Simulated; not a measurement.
**N$_{2}$···CH$_{3}$Cl (SMILES N#N.CCl): density, localisation and related maps**

Input file:

```
crystal:
  periodic: [false, false, false]
  atoms:
    - {symbol: N, position_ang: [0.675650, -0.005154, -3.212929]}
    - {symbol: N, position_ang: [-0.111722, -0.101072, -2.466425]}
    - {symbol: C, position_ang: [-0.254829, 0.006621, 1.171474]}
    - {symbol: Cl, position_ang: [1.456627, 0.182231, 0.739785]}
    - {symbol: H, position_ang: [-0.829289, -0.128520, 0.258251]}
    - {symbol: H, position_ang: [-0.574980, 0.906620, 1.691030]}
    - {symbol: H, position_ang: [-0.361457, -0.860626, 1.818712]}
basis:
  gaussian: {orbitals: "def2-TZVPPD.json"}
hamiltonian: {xc: pbe0, dispersion: d4}
output: {orbitals: {seedname: orbitals}}
```

Launched as:

```sh
dft run in.yaml --threads 4 --pin off --events-out ev --progress --plain --max-ram 9574MiB
```

Geometry: PBE0-D4/def2-TZVP.

Theory: RKS PBE0-D4/def2-TZVPPD.

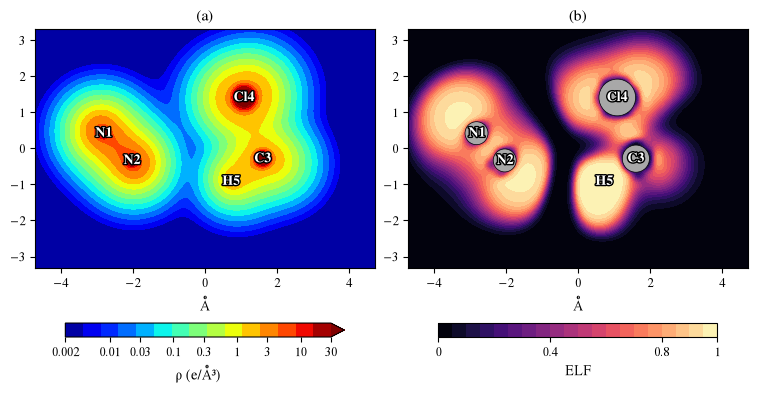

Figure 1. (a) total electron density; (b) electron localisation function on the plane of atoms Cl4, C3 and H5. Grey discs cover the atomic cores in the ELF map.

What do the fields say about this system?

Answer. Atoms in the plane: N, C, Cl and H.
N2···H5 (2.82 Å): the density falls to about 0.03 e/Å³ on the way; the ELF dips to about 0 between them; a weak contact between the two molecules.
N–N (1.09 Å): ρ at the midpoint is about 4.9 e/Å³; the ELF peaks at about 0.85 between the atoms; a multiple bond.
C–Cl (1.77 Å): the density is about 1.3 e/Å³ at the midpoint; the ELF peaks at about 0.90 between the atoms (a covalent bond).
C–H (1.09 Å): the density is about 2.1 e/Å³ at the midpoint; the ELF climbs to about 1 towards the hydrogen, as it does in any bond to H; a covalent bond by its length.
The ELF also peaks beside N2, N1 and Cl4, away from the bonds: lone-pair regions.

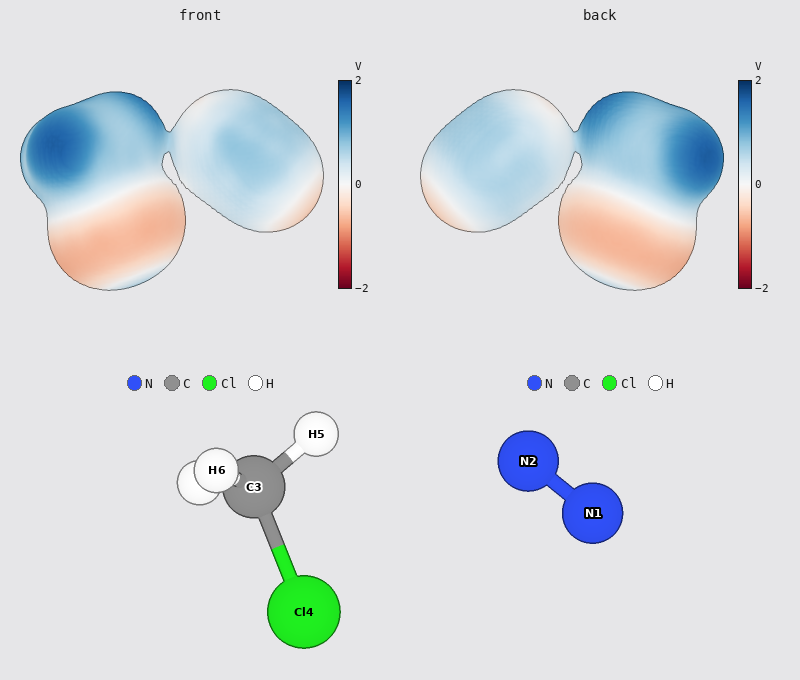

Figure 2. The electrostatic potential painted on the density surface at 0.004 e/bohr³, seen from the front and from behind; the colour scale runs from red (negative) to blue (positive). The bare structure is drawn below in the same view.

Which sites attract a positive test charge, and which a negative one?

Answer. A positive charge is drawn to the negative regions and a negative charge to the positive ones. The most negative region (about −0.7 V, or −16 kcal/mol for a unit charge) lies over Cl4, the most positive (about +1.6 V, or +37 kcal/mol for a unit charge) over H6 and H7. Cl4 shows a σ-hole: about +0.6 V, or +14 kcal/mol for a unit charge at the tip opposite its bond, against about −0.4 V, or −9 kcal/mol for a unit charge on its flanks.

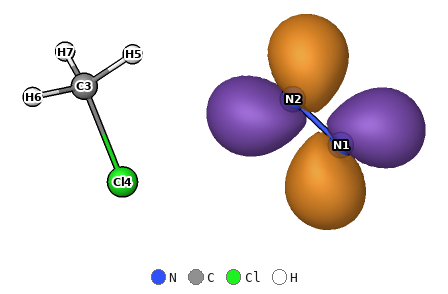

Figure 3. The LUMO at ±0.15 Å⁻³ᐟ² (orange and purple are the two phases), seen at a tilt.

Describe this orbital and give its energy.

Answer. It lies mainly on N1 (about 50 %) and N2 (about 45 %); π-antibonding (π*) across N1–N2. Its energy is −0.45 eV.

The PBE0-D4/def2-TZVPPD run behind this (7 atoms in its input) took 3.1 s of wall time on 4 threads of Arm Neoverse V1. The host was shared with other jobs. The program was a development build.
